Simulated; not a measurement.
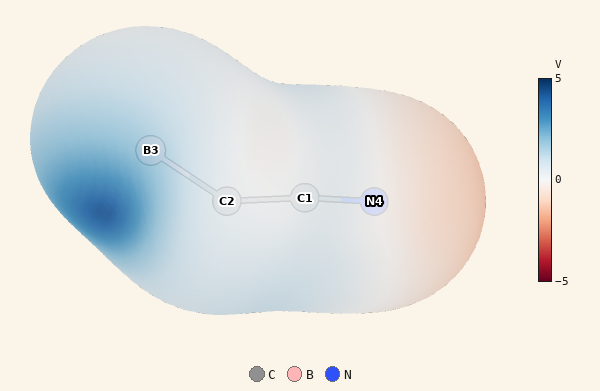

C2BN (SMILES B#CC#N). The electrostatic potential painted on the density surface at 0.002 e/bohr³, seen at a tilt; the colour scale runs from red (negative) to blue (positive).

Geometry: B3LYP-D4/def2-TZVP.

These are results of isolated molecule in a Gaussian basis; Kohn-Sham density functional theory, functional PBE0, not measurements.

Which sites attract a positive test charge, and which a negative one?

A positive charge is drawn to the negative regions and a negative charge to the positive ones. The most negative region (about −1.4 V) lies over N4, the most positive (about +4.1 V) over B3. N4 is a likely acceptor of a hydrogen bond.

How polar is the molecule by this calculation?

Its dipole moment is 3.16 D.

Run time: the run behind this (4 atoms in its input) needed 3.6 s of wall time on 2 threads of Arm Neoverse V1. The host was shared, and the program was a development build.
